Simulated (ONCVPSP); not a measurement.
Input of ONCVPSP 4.0.1:

```
# ATOM AND REFERENCE CONFIGURATION
# atsym  z   nc   nv     iexc    psfile
  Md 101.00   13    4  -106131      upf
#
#   n    l    f
    1    0    2.00
    2    0    2.00
    2    1    6.00
    3    0    2.00
    3    1    6.00
    3    2   10.00
    4    0    2.00
    4    1    6.00
    4    2   10.00
    4    3   14.00
    5    0    2.00
    5    1    6.00
    5    2   10.00
    5    3   13.00
    6    0    2.00
    6    1    6.00
    7    0    1.00
#
# PSEUDOPOTENTIAL AND OPTIMIZATION
# lmax
    3
#
#   l,   rc,      ep,       ncon, nbas, qcut
    0    2.25    0.00    4    8    6.80
    1    1.75    0.00    4    9    5.50
    2    2.25    0.24    4    7    4.30
    3    1.35    0.00    3    8   10.30
#
# LOCAL POTENTIAL
# lloc, lpopt,  rc(5),   dvloc0
    4    5    0.85    0.00
#
# VANDERBILT-KLEINMAN-BYLANDER PROJECTORs
# l, nproj, debl
    0    2    2.00
    1    1    1.60
    2    2    3.70
    3    2    3.30
#
# MODEL CORE CHARGE
# icmod, fcfact, rcfact
    3    5.25    1.80
#
# LOG DERIVATIVE ANALYSIS
# epsh1, epsh2, depsh
   -4.00    5.00    0.02
#
# OUTPUT GRID
# rlmax, drl
    6.00    0.01
#
# TEST CONFIGURATIONS
# ncnf
    4
# nvcnf
#   n    l    f
    4
    5    3   13.00
    6    0    2.00
    6    1    6.00
    7    0    2.00
#
    4
    5    3   13.00
    6    0    2.00
    6    1    6.00
    7    0    0.00
#
    4
    5    3   12.00
    6    0    2.00
    6    1    6.00
    7    0    0.00
#
    5
    5    3   13.00
    6    0    2.00
    6    1    6.00
    7    0    1.00
    6    2    1.00
#
```

Command:
```bash
oncvpsp.x < Md.dat > Md.out
```

Functional and relativity: BLYP, scalar-relativistic.

In the d channel the program set the typed energies aside and used 0.050, 3.750 Ha.

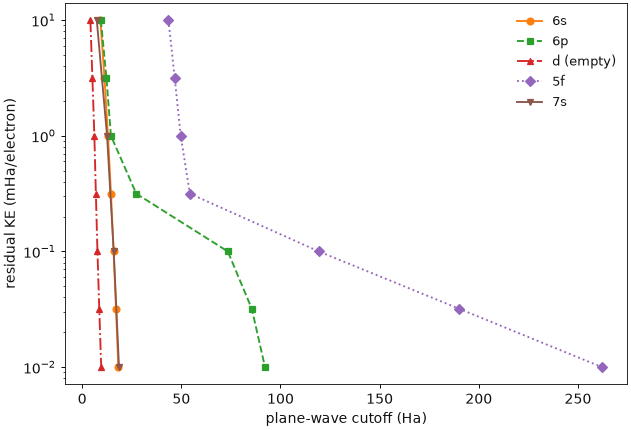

Residual kinetic energy of the pseudo-waves (the first of each channel, and further valence shells) beyond the plane-wave cutoff, as the generator prints it.

> Which wave is the hardest at 1 mHa per electron, and which settings govern it?

5f, with rc = 1.35 bohr and qcut = 10.3 1/bohr. The optimisation minimises, but can't always remove, the kinetic energy above qcut²/2 = 53.0 Ha, and a larger rc would as a rule soften the wave at some cost in transferability.

> Which cutoffs does the potential need for its occupied states?

50 Ha for 1 mHa and 119 Ha for 0.1 mHa per electron. The first is set by 5f.

> At which cutoff does each wave reach 1 mHa per electron?

5f: 50 Ha; 6p: 14 Ha; 6s: 13 Ha; 7s: 13 Ha; d (empty): 6.1 Ha.

The potential isn't sound: its ghost test gives GHOST(-) flagged for s at -561.3 eV, p at -343.3 eV; GHOST(+) flagged for s at 117.7 eV, d at -1.61 eV (flags above 300 eV left out).

Cost: the ONCVPSP run behind this needed 7.6 s on one thread (processor not recorded).
